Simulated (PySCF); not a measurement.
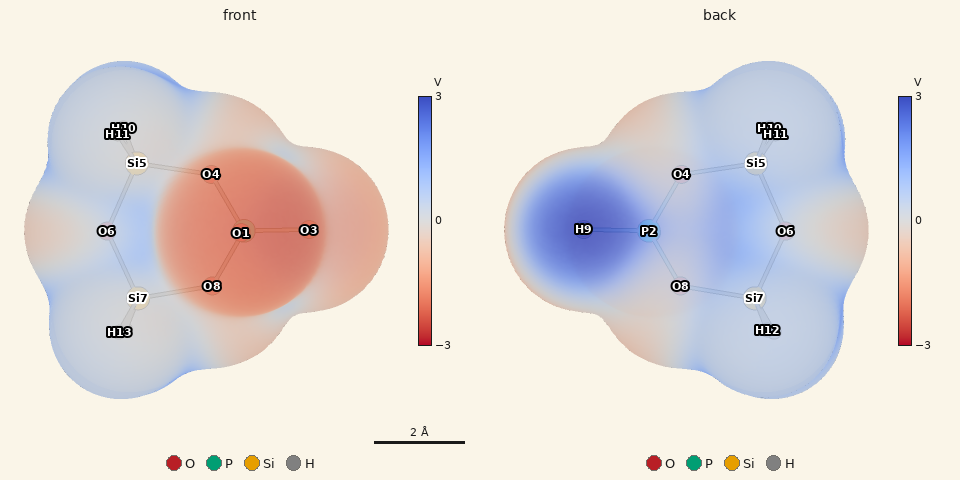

Figure 1: H₅O₅PSi₂ (SMILES O=P1(O)O[SiH2]O[SiH2]O1). The electrostatic potential painted on the density surface at 0.001 e/bohr³, seen from the front and from behind; red is negative and blue positive.

Geometry: PBE0-D3(BJ)/def2-SVP.

These are results of PBE0/pcSseg-1, SCF density, gas phase, non-relativistic in PySCF, not measurements.

```
atom    x (Å)    y (Å)    z (Å)
   O   1.1872  -0.8164  -1.9372
   P  -0.1287  -0.5975  -1.3269
   O  -1.3727  -1.0449  -2.2118
   O  -0.4695   0.9350  -0.9366
  Si   0.3046   1.8018   0.2887
   O   0.6282   0.6851   1.4756
  Si   0.3974  -0.9595   1.5319
   O  -0.3796  -1.3484   0.0845
   H  -2.2228  -0.9068  -1.7756
   H  -0.6658   2.8135   0.7666
   H   1.5659   2.3987  -0.2072
   H  -0.5352  -1.3236   2.6237
   H   1.7012  -1.6544   1.6317
```

**Where is the surface potential most negative and most positive?**

The most negative region (about −1.9 V) lies over O1, the most positive (about +2.6 V) over H9. O1 is a likely acceptor of a hydrogen bond.

**How polar is the molecule by this calculation?**

Its dipole moment is 4.50 D.

Cost: the PBE0/pcSseg-1 NMR shielding run behind this (13 atoms in its input) needed 32 s (wall time) on one thread of Arm Neoverse V2, with a peak memory of 0.96 GiB. The host was shared with other jobs, which can slow a run.
